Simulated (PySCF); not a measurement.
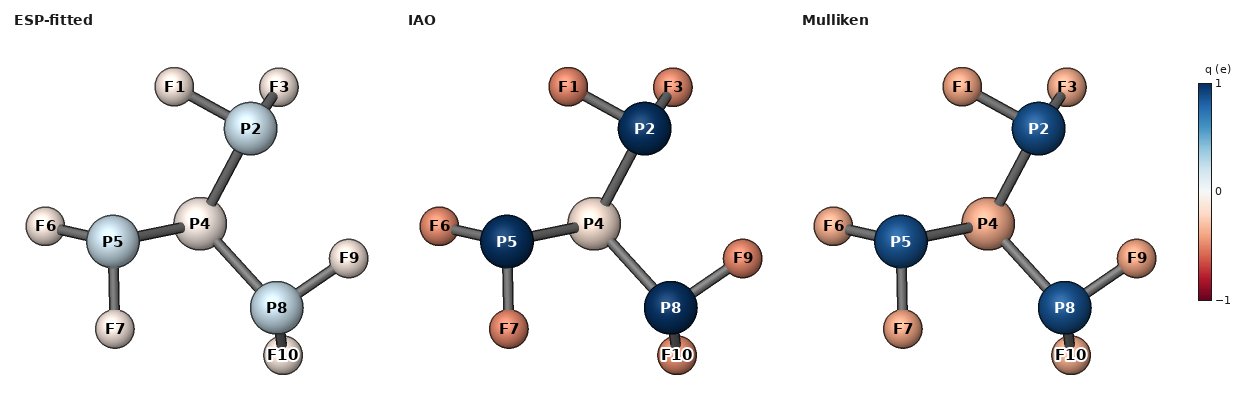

Atomic charges of one calculation by 3 schemes, on one colour scale. The computed structure is the end point of a PBE0-D3(BJ)/def2-SVP optimisation. No frequency run is at hand to confirm it as a minimum. Level of theory: PBE0/pcSseg-1 (PySCF 2.14.0).

Question. On which atom do the schemes disagree most?

Answer. On P2 (from 0.22 to 0.99 e); P5 (from 0.21 to 0.99 e); P8 (from 0.22 to 0.99 e).

List the charges (e), one line for each set of equivalent atoms. Atoms whose distances differ by more than 0.02 Å in this geometry are listed apart.

```csv
atom,ESP-fitted,IAO,Mulliken
F1,−0.10,−0.48,−0.39
P2,0.22,0.99,0.88
F3,−0.09,−0.46,−0.36
P4,−0.08,−0.14,−0.37
P5,0.21,0.99,0.87
F6,−0.10,−0.46,−0.36
F7,−0.09,−0.48,−0.39
P8,0.22,0.99,0.88
F9,−0.10,−0.48,−0.39
F10,−0.10,−0.46,−0.36
```

Cost: the PBE0/pcSseg-1 NMR shielding run behind this (10 atoms in its input) needed 33 s of wall time on one thread of Arm Neoverse V1, with a peak memory of 1.2 GiB. The host was shared, so the time is rough.
